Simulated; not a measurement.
# Infrared lines of GeBr₂

GeBr₂ in the trigonal space group P3̄m1, with a = 3.974 Å and c = 6.511 Å. The modes were computed with PBEsol by linear response (a plane-wave cutoff of 420 eV and 9 × 9 × 4 k-points), at the computed lattice constants. Each line is drawn with a width of 6 cm⁻¹, chosen for the plot; the lines are those of transverse modes, and the longitudinal ones of polar modes lie higher.

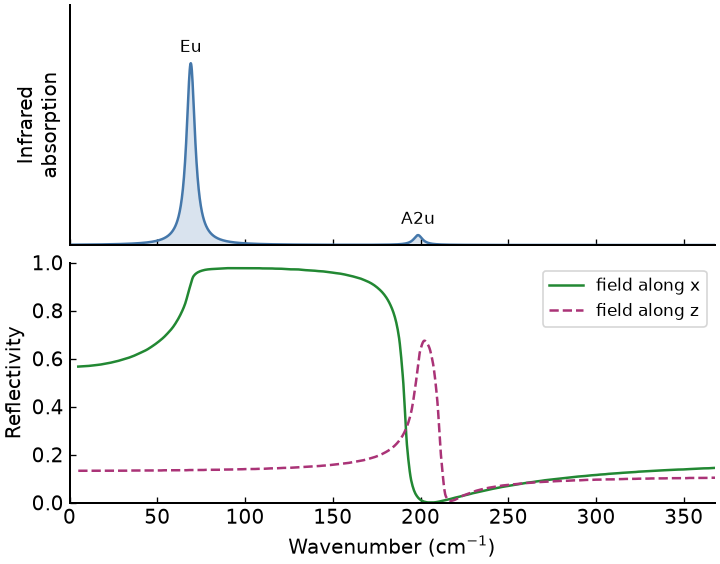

The primitive cell has three atoms, so there are 6 optical modes at the zone centre; they fall on four frequencies. In the infrared spectrum the Eu mode at 69.1 cm⁻¹ stands out. With the field along x more than 80 % of the light is reflected from about 65 to 185 cm⁻¹: the reststrahlen band. The reflectivity treats each mode as an oscillator whose damping is assumed to be 2 % of its frequency. Away from the zone centre this structure has imaginary frequencies with PBEsol, so it isn't stable at this level.

The structure was drawn up for calculations; no measured crystal of this kind stands behind it. Its layers are held together partly by dispersion forces, which PBEsol leaves out, so spacings and soft modes between them are uncertain.

The run (DFPT phonons, PBEsol, GeBr2, 3 atoms, k-mesh 9×9×4, cutoff 420 eV) took 31 s on 8 threads of Arm Neoverse V2, shared host.
